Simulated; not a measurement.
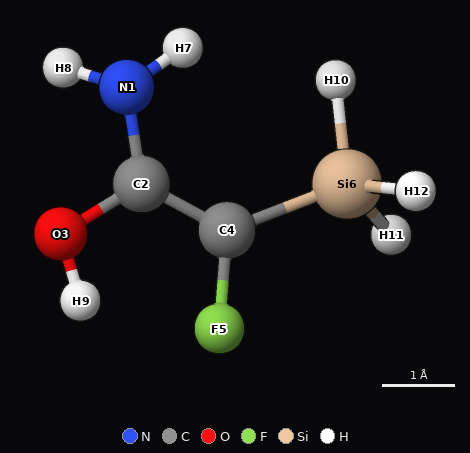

*The structure as given in the input (ball-and-stick view, seen at a tilt; atoms are numbered from 1 in the order of the input).*

## Run report: C$_{2}$H$_{6}$FNOSi, geometry relaxation (part 1 of 2)

C$_{2}$H$_{6}$FNOSi, SMILES NC(O)=C(F)[SiH3], computed with RHF/def2-SVP.

Figures and captions count atoms from 1; the log counts them from 0 in places.

**The program's output**
```
The last accepted step is kept in [file] (removed where the run ends without a failure and the disk answers)
Engine: dft, aarch64-unknown-linux-gnu
Functional definition: HF
  exchange = exact_x
  correlation = 0
1288 factors; integrals over basis functions are off by at most 4.1e-4 eV
mean field evaluation 1: about -16229.3523 eV, gradient 3.6e1 eV
mean field evaluation 2: about -16229.5064 eV, gradient 3.7e1 eV
mean field evaluation 4: about -16232.7469 eV, gradient 4.5e0 eV
mean field evaluation 8: about -16232.8104 eV, gradient 3.2e-4 eV
mean field -16232.81042575 eV, -596.5447801521 hartree, gradient 2.0e-5 eV, S^2 0.000000; 0 other end points of the search recorded, 0 dependent functions left out
the calculation of the forces begins
reference -16232.81042575 eV, -596.5447801521 hartree; 28, 28 occupied and 90, 90 virtual orbitals, 1288 factors
relax step   1: F+E_penalty+E_count = -16232.81042575 eV  Δ(F+E_penalty+E_count) = +0.000e0 eV  max|allowed force component| = 1.510e0 eV/Å  Δτ_max = 0.0000 Å  (36 SCF iters, accepted)
these checks for a lower state are left out or cut short: starts, cluster_reference, orbital_swaps, neighbouring_geometries, increment
1288 factors; integrals over basis functions are off by at most 3.8e-4 eV
mean field evaluation 16: about -16232.9527 eV, gradient 5.0e-3 eV
mean field -16232.95267336 eV, -596.5500076556 hartree, gradient 6.1e-5 eV, S^2 0.000000; 0 other end points of the search recorded, 0 dependent functions left out
[... from here on the field's lines of each further geometry are left out, up to the last ...]
relax step   2: F+E_penalty+E_count = -16232.95267336 eV  Δ(F+E_penalty+E_count) = -1.422e-1 eV  max|allowed force component| = 5.438e-1 eV/Å  Δτ_max = 0.0428 Å  (35 SCF iters, accepted)
relax step   3: F+E_penalty+E_count = -16232.96879207 eV  Δ(F+E_penalty+E_count) = -1.612e-2 eV  max|allowed force component| = 1.308e-1 eV/Å  Δτ_max = 0.0368 Å  (34 SCF iters, accepted)
relax step   4: F+E_penalty+E_count = -16232.97214055 eV  Δ(F+E_penalty+E_count) = -3.348e-3 eV  max|allowed force component| = 8.400e-2 eV/Å  Δτ_max = 0.0204 Å  (35 SCF iters, accepted)
relax step   5: F+E_penalty+E_count = -16232.97313917 eV  Δ(F+E_penalty+E_count) = -9.986e-4 eV  max|allowed force component| = 4.056e-2 eV/Å  Δτ_max = 0.0138 Å  (34 SCF iters, accepted)
relax step   6: F+E_penalty+E_count = -16232.97349408 eV  Δ(F+E_penalty+E_count) = -3.549e-4 eV  max|allowed force component| = 2.105e-2 eV/Å  Δτ_max = 0.0159 Å  (34 SCF iters, accepted)
relax step   7: F+E_penalty+E_count = -16232.97371835 eV  Δ(F+E_penalty+E_count) = -2.243e-4 eV  max|allowed force component| = 2.307e-2 eV/Å  Δτ_max = 0.0189 Å  (35 SCF iters, accepted)
relax step   8: F+E_penalty+E_count = -16232.97390476 eV  Δ(F+E_penalty+E_count) = -1.864e-4 eV  max|allowed force component| = 1.537e-2 eV/Å  Δτ_max = 0.0121 Å  (34 SCF iters, accepted)
relax step   9: F+E_penalty+E_count = -16232.97393614 eV  Δ(F+E_penalty+E_count) = -3.138e-5 eV  max|allowed force component| = 7.566e-3 eV/Å  Δτ_max = 0.0081 Å  (26 SCF iters, accepted)
relax step  10: F+E_penalty+E_count = -16232.97394637 eV  Δ(F+E_penalty+E_count) = -1.023e-5 eV  max|allowed force component| = 4.639e-3 eV/Å  Δτ_max = 0.0051 Å  (28 SCF iters, accepted)
relax step  11: F+E_penalty+E_count = -16232.97395238 eV  Δ(F+E_penalty+E_count) = -6.009e-6 eV  max|allowed force component| = 3.608e-3 eV/Å  Δτ_max = 0.0026 Å  (26 SCF iters, accepted)
relax step  12: F+E_penalty+E_count = -16232.97395573 eV  Δ(F+E_penalty+E_count) = -3.348e-6 eV  max|allowed force component| = 3.605e-3 eV/Å  Δτ_max = 0.0024 Å  (26 SCF iters, accepted)
relax step  13: F+E_penalty+E_count = -16232.97394912 eV  Δ(F+E_penalty+E_count) = +6.603e-6 eV  max|allowed force component| = 1.549e-2 eV/Å  Δτ_max = 0.0013 Å  (27 SCF iters, rejected (line search))
the calculation of the forces begins
reference -16232.97395667 eV, -596.5507898025 hartree; 28, 28 occupied and 90, 90 virtual orbitals, 1288 factors
relax step  14: F+E_penalty+E_count = -16232.97395667 eV  Δ(F+E_penalty+E_count) = -9.404e-7 eV  max|allowed force component| = 1.089e-3 eV/Å  Δτ_max = 0.0007 Å  (23 SCF iters, accepted)
1288 factors; integrals over basis functions are off by at most 3.3e-4 eV
mean field evaluation 96: about -16232.9740 eV, gradient 5.5e-5 eV
```

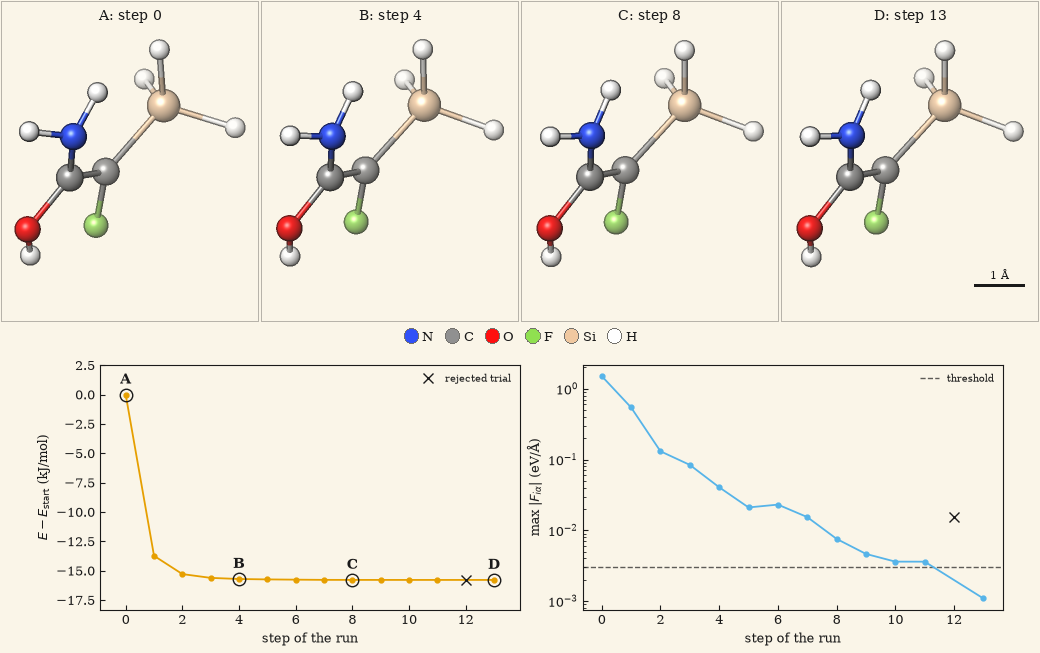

*Frames of the relaxation (ball-and-stick view, seen at a tilt) above the curves, on which the letters mark them (the first geometry is step 0 here and step 1 in the log).*

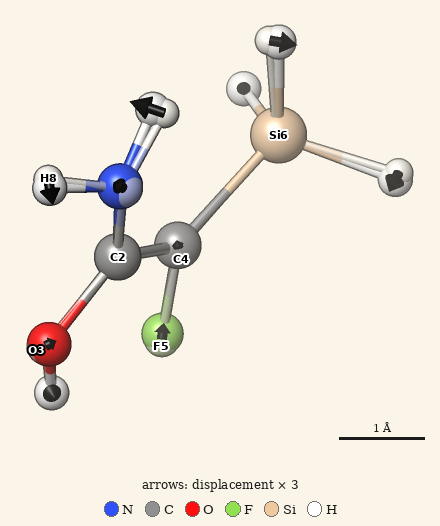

*Start (faint) and end (solid) with the displacements as black arrows, magnified 3 times (ball-and-stick view, seen at a tilt). The two geometries are laid on each other by the best rigid fit.*

Over 13 geometry steps the energy falls by 15.8 kJ/mol. Largest force component: 1.5 eV/Å at the start, 0.0011 eV/Å at the end. The line search rejected the trial step at point 12 (counted from 0) and went back. The atom that moves furthest after the best rigid fit is H7 (0.15 Å). By element the largest moves are H 0.15 Å, F 0.07 Å, N 0.06 Å, O 0.05 Å, C 0.03 Å, Si 0.02 Å. Distances before and after: O3–H9 0.982 → 0.948 Å, C2–C4 1.376 → 1.345 Å, C2–O3 1.353 → 1.327 Å, Si6–H10 1.511 → 1.485 Å. Among the angles that change: C2–O3–H9 105.2° → 109.5°, C2–N1–H7 115.1° → 117.4°. (Atoms are counted from 1 in the order of the input.)

```
mean field -16232.97395667 eV, -596.5507898025 hartree, gradient 5.5e-5 eV, S^2 0.000000; 1 other end points of the search recorded, 0 dependent functions left out
the calculation of the forces begins
reference -16232.97395667 eV, -596.5507898025 hartree; 28, 28 occupied and 90, 90 virtual orbitals, 1288 factors
Total energy: -16232.97395667 eV, -596.5507898025 hartree
Atom 0 at    -1.460655     0.222524     1.040539 Å, force    -0.000646    -0.000417     0.000470 eV/Å
Atom 1 at    -0.259569     0.761707     0.674984 Å, force     0.000777    -0.000661    -0.001089 eV/Å
Atom 2 at    -0.009897     1.890953     1.325226 Å, force    -0.000037     0.000892     0.000588 eV/Å
Atom 3 at     0.590138     0.276521    -0.248272 Å, force    -0.000208    -0.000030     0.000261 eV/Å
Atom 4 at     1.685781     1.086390    -0.454397 Å, force    -0.000045     0.000168     0.000054 eV/Å
Atom 5 at     0.545467    -1.248865    -1.308215 Å, force    -0.000006     0.000919     0.000302 eV/Å
Atom 6 at    -1.632100    -0.728199     0.790949 Å, force     0.000078     0.000090    -0.000259 eV/Å
Atom 7 at    -1.759634     0.469432     1.962304 Å, force     0.000162     0.000133     0.000061 eV/Å
Atom 8 at     0.812710     2.254007     1.024409 Å, force     0.000012    -0.000282    -0.000217 eV/Å
Atom 9 at    -0.626978    -2.061418    -0.895164 Å, force    -0.000276    -0.000391    -0.000078 eV/Å
Atom 10 at     1.776047    -2.053898    -1.130672 Å, force     0.000191    -0.000365     0.000110 eV/Å
Atom 11 at     0.415692    -0.924153    -2.747891 Å, force    -0.000000    -0.000056    -0.000203 eV/Å
Dipole moment:    -0.283070    -0.186162     0.341279 e Å
```

**Trajectory as extended XYZ (Å, eV, eV/Å), 14 frames, from step=1 to step=14**
```
12
Properties=species:S:1:pos:R:3:forces:R:3 step=1 energy=-16232.81043
N    -1.5056    0.2501    1.0083    0.3681  -0.6036   0.4533
C    -0.2748    0.7803    0.6827    0.7650   0.4512  -0.3907
O     0.0043    1.9160    1.3638    1.2753  -0.9160  -1.4438
C     0.6036    0.3025   -0.2624   -0.5871   1.0366   1.0833
F     1.7034    1.1489   -0.4580   -0.7542  -0.6161   0.1700
Si    0.5521   -1.2397   -1.2881    0.0392  -0.5215  -0.3731
H    -1.6787   -0.6925    0.6555    0.1180   0.9758   0.4265
H    -1.7593    0.3699    1.9924    0.2529  -0.0823  -0.9964
H     0.8811    2.2063    1.0312   -1.5099  -0.2429   0.7532
H    -0.6088   -2.0655   -0.7856    0.3677   0.2594  -0.1588
H     1.8179   -2.0446   -1.1465   -0.4043   0.2887  -0.0185
H     0.3417   -0.9868   -2.7595    0.0694  -0.0292   0.4951
12
Properties=species:S:1:pos:R:3:forces:R:3 step=2 energy=-16232.95267
N    -1.4872    0.2472    1.0081    0.0683  -0.1755   0.1142
C    -0.2735    0.7789    0.6641    0.2236   0.1753   0.1138
O     0.0033    1.8949    1.3434    0.3315  -0.3801  -0.5438
C     0.5855    0.2959   -0.2604    0.0040   0.3916   0.2643
F     1.6924    1.1130   -0.4376   -0.2633  -0.2421  -0.0155
Si    0.5474   -1.2434   -1.2933   -0.0198  -0.1193  -0.0867
H    -1.6597   -0.6883    0.6891   -0.0159   0.2239   0.0968
H    -1.7374    0.3948    1.9712    0.0419   0.0144  -0.2427
H     0.8537    2.2047    1.0340   -0.3899   0.0466   0.2814
H    -0.5968   -2.0619   -0.8056    0.0574   0.0150  -0.0554
H     1.8015   -2.0233   -1.1399   -0.0626   0.0594  -0.0068
H     0.3479   -0.9674   -2.7393    0.0247  -0.0092   0.0804
12
Properties=species:S:1:pos:R:3:forces:R:3 step=3 energy=-16232.96879
N    -1.4778    0.2473    1.0159    0.0547  -0.0569   0.0643
C    -0.2602    0.7676    0.6764   -0.1287   0.1225  -0.0721
O     0.0010    1.8900    1.3331   -0.0052  -0.1089   0.0066
C     0.5880    0.2846   -0.2478    0.0523   0.0148  -0.0231
F     1.6828    1.0991   -0.4478   -0.0048  -0.0705  -0.0179
Si    0.5443   -1.2474   -1.2973    0.0209  -0.0228   0.0094
H    -1.6608   -0.6865    0.7169   -0.0376  -0.0443  -0.0047
H    -1.7469    0.4270    1.9626   -0.0226   0.0319   0.0057
H     0.8405    2.2174    1.0417    0.0639   0.1308   0.0431
H    -0.5938   -2.0816   -0.8366   -0.0137  -0.0072   0.0052
H     1.8004   -2.0138   -1.1462    0.0265  -0.0271   0.0036
H     0.3596   -0.9586   -2.7372   -0.0057   0.0379  -0.0202
12
Properties=species:S:1:pos:R:3:forces:R:3 step=4 energy=-16232.97214
N    -1.4750    0.2432    1.0215    0.0121   0.0014  -0.0077
C    -0.2646    0.7719    0.6679   -0.0344  -0.0840   0.0505
O    -0.0013    1.8882    1.3318   -0.0496   0.0360   0.0345
C     0.5856    0.2825   -0.2509   -0.0047  -0.0466  -0.0388
F     1.6856    1.0858   -0.4503    0.0498   0.0219  -0.0195
Si    0.5464   -1.2519   -1.2994   -0.0172   0.0405   0.0057
H    -1.6587   -0.6946    0.7356   -0.0130  -0.0329  -0.0133
H    -1.7489    0.4418    1.9626   -0.0100   0.0300   0.0120
H     0.8348    2.2294    1.0469    0.0606   0.0624  -0.0041
H    -0.5950   -2.0866   -0.8482   -0.0127  -0.0111   0.0014
H     1.8014   -2.0211   -1.1474    0.0147  -0.0119   0.0040
H     0.3666   -0.9436   -2.7364    0.0045  -0.0056  -0.0248
```

Cost: the run behind this (12 atoms in its input) took 56 s of wall time on one thread of Arm Neoverse V2, with a peak memory of 0.26 GiB. The command was `dft run input.yaml --threads 1 --pin off --max-ram 2560MiB --backend cpu --events-out ev --progress --plain --runs-dir out`. The host was shared, so the time is rough. The program was a development build.
